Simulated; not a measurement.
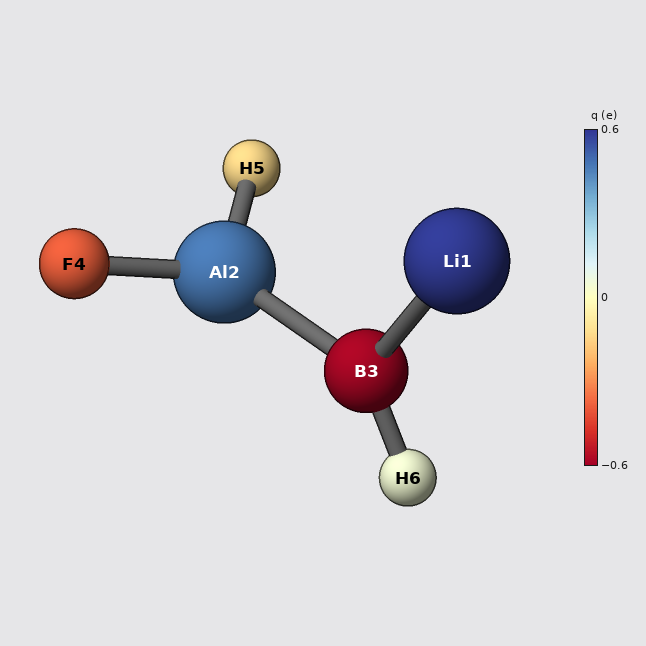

Atoms are coloured by their Mulliken charges. Computed geometry: PBE0-D4/def2-TZVP optimisation. No frequency run is at hand to confirm it as a minimum. Method: RKS PBE0-D4/def2-TZVP.

Which atom carries the highest charge (most positive or least negative)?

Li1 (0.58 e).

And the lowest?

B3 (−0.58 e).

List the Mulliken charges.

```csv
atom,value (e)
Li1,0.58
Al2,0.46
B3,−0.58
F4,−0.38
H5,−0.13
H6,0.04
```

Mulliken values depend strongly on the basis set and can even reverse the polarity of a bond.

The PBE0-D4/def2-TZVP run behind this (6 atoms in its input) needed 18 s on 2 threads of Arm Neoverse V2. The host was shared, and the program was a development build.
